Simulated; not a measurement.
A series of calculations on HfNH₄SCl₂F

### Relaxation

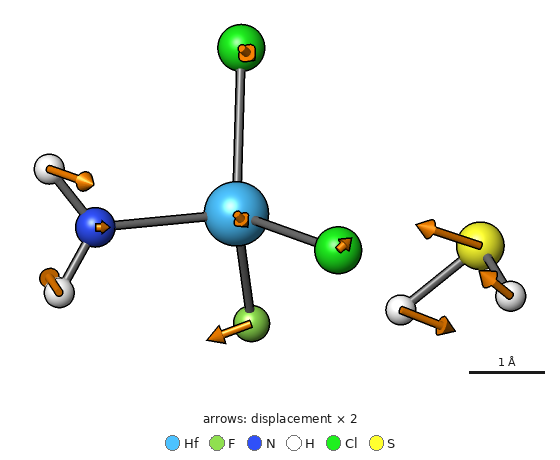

A relaxation of HfNH$_{4}$SCl$_{2}$F. The starting structure is drawn; orange arrows show the displacements, magnified 2 times. The two geometries are superimposed by the best rigid fit.

Style: ball-and-stick. Shown at a tilt.

The run was meant to prepare an end point of a later path (reaction) calculation, from a guessed geometry; whether the relaxed structure still is that end point isn't judged here.

These are results of RKS B3LYP-D4/def2-SVP, not measurements. Set-up: no spin polarisation; force threshold 0.03 eV/Å; at most 50 steps.

Question: What happened in the run?

Answer: The energy falls by 0.224 eV in 11 geometry steps. Largest force component: 0.83 eV/Å at the start, 0.016 eV/Å at the end. The largest moves after the best rigid fit, 0.54 Å, are those of H and S atoms. By element the largest moves are S 0.54 Å, H 0.53 Å, F 0.33 Å, Cl 0.20 Å, Hf 0.16 Å, N 0.11 Å. Some distances before and after: Hf–S 3.742 → 3.091 Å, F–Hf 1.957 → 1.922 Å, H–S 1.381 → 1.354 Å, Cl–Hf 2.368 → 2.394 Å. New bonds form, among them: Hf–S (3.74 → 3.09 Å). Among the angles between lasting bonds that change: F–Hf–Cl 107.6° → 117.4°, F–Hf–N 103.9° → 96.3°, Cl–Hf–Cl 116.3° → 112.7°. Among other motions, groups turn about Hf–N by about 35°.

### Relaxation

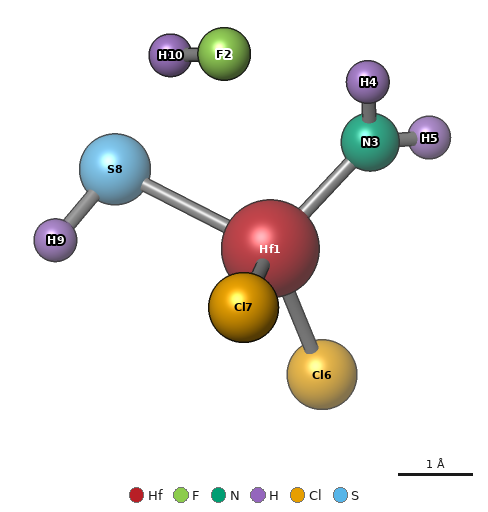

HfNH4SCl2F, before the relaxation. Style: ball-and-stick. Shown at a tilt.

The run was meant to prepare an end point of a later path (reaction) calculation, from a guessed geometry; whether the relaxed structure still is that end point isn't judged here.

Method: RKS B3LYP-D4/def2-SVP.

The input:
```yaml
crystal:
  periodic: [false, false, false]
  atoms:
    - { symbol: Hf, position_ang: [-0.533538, 0.055486, -0.777389] }
    - { symbol: F, position_ang: [0.362658, -1.504682, 1.841846] }
    - { symbol: "N", position_ang: [1.280809, 0.513469, -0.08305] }
    - { symbol: H, position_ang: [1.716424, -0.046534, 0.650699] }
    - { symbol: H, position_ang: [1.909198, 1.264959, -0.373778] }
    - { symbol: Cl, position_ang: [-0.917134, 1.502869, -2.59533] }
    - { symbol: Cl, position_ang: [-0.841217, -2.214209, -1.37539] }
    - { symbol: S, position_ang: [-2.064148, 0.650676, 1.151651] }
    - { symbol: H, position_ang: [-3.120332, -0.040548, 0.640366] }
    - { symbol: H, position_ang: [-0.386219, -1.054286, 2.163475] }
basis:
  gaussian: { orbitals: def2-SVP }
hamiltonian:
  xc: b3lyp
  dispersion: d4
relax:
  f_tol: 0.03
  max_steps: 50
```

Launched with:
```bash
dft run input.yaml --threads 4 --pin off --max-ram 5120MiB --backend cpu --events-out ev --progress --plain --runs-dir out
```

Where does the relaxation end?

Answer. The energy falls by 0.229 eV in 8 accepted moves (10 points after the start). The largest force component goes from 0.49 to 0.014 eV/Å. The line search rejected the trial steps at points 7, 9 of the run, counted from 0. The largest move after the best rigid fit is that of F2, 0.54 Å. Largest moves by element: F 0.54 Å, H 0.52 Å, Cl 0.34 Å, Hf 0.33 Å, N 0.15 Å, S 0.15 Å. Among the contacts that change: Hf1–F2 3.178 → 2.395 Å, Hf1–H10 3.147 → 2.545 Å, S8–H10 2.597 → 2.046 Å, F2–H10 0.931 → 0.981 Å. New bonds form, among them: Hf1–F2 (3.18 → 2.39 Å). Bond angles that change, for instance: Cl7–Hf1–S8 109.8° → 117.6°, Cl6–Hf1–S8 110.2° → 102.5°, Cl6–Hf1–Cl7 111.9° → 104.7°.

The structure at the end:

```xyz
10

Hf   -0.4288   -0.1109   -0.5176
F    -0.0118   -1.3212    1.5061
N     1.4270    0.5128   -0.0640
H     2.0450    0.0691    0.6152
H     1.9343    1.2464   -0.5583
Cl   -0.9150    1.3745   -2.2783
Cl   -0.7164   -2.2763   -1.4559
S    -2.0722    0.6212    1.2954
H    -3.0801   -0.1444    0.8060
H    -0.7756   -0.8440    1.8946
```

After the run, drawn alike:

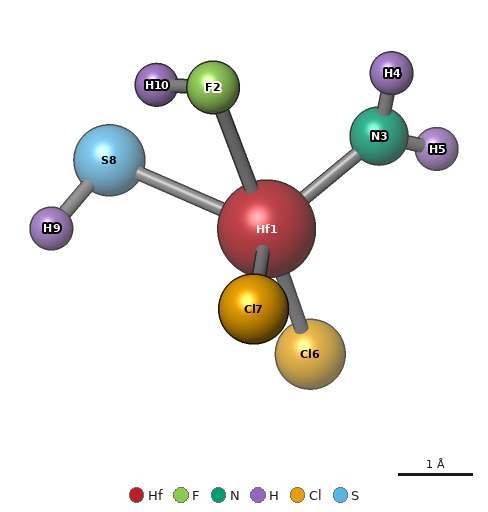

Limits of the set-up: the start holds two separate molecules, 2.3 Å apart at their closest, whose relative position is a soft coordinate.

### Path

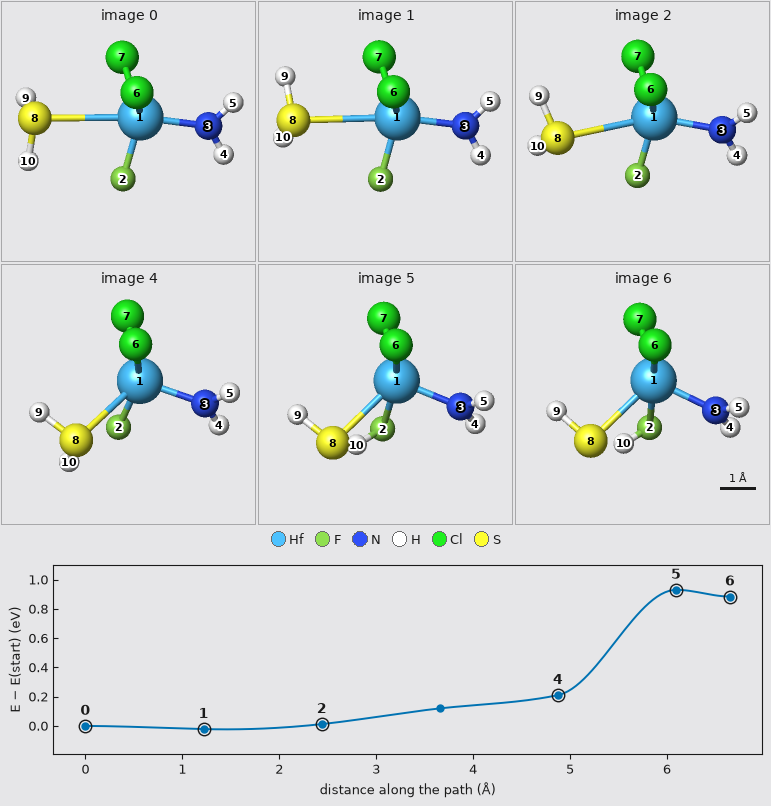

NEB run on HfNH₄SCl₂F. Images are numbered from 0 (start) to 6 (end). The picture is a ball-and-stick view, seen face on.

The calculation used RKS B3LYP-D4/def2-SVP. Run with 5 movable images; climbing image; force threshold 0.05 eV/Å; iteration limit 60; starting path through a guess of the saddle point.

Question: What happens along the path, and what is the barrier?

Answer: A hydrogen atom shifts from one atom to another. Breaking: S8–H10 (1.35 → 1.71 at the top → 2.05 Å). Forming: F2–H10 (2.82 → 1.12 at the top → 0.98 Å). Forward barrier 0.93 eV, backward barrier 0.05 eV, with image 5 at the top; the reaction energy is +0.88 eV. Image 1 lies below both ends, at −0.02 eV, which points to an intermediate minimum that so few images don't resolve. The band converged in 23 iterations. The largest component of the band force went from 9.3 to 0.041 eV/Å. The climbing image converged on the top of the path. Its vibrational analysis gives one imaginary mode (365i cm⁻¹), as a transition state must have.

The run took 7 min on 4 threads of Arm Neoverse V2, on a shared host, peak memory 0.38 GiB.
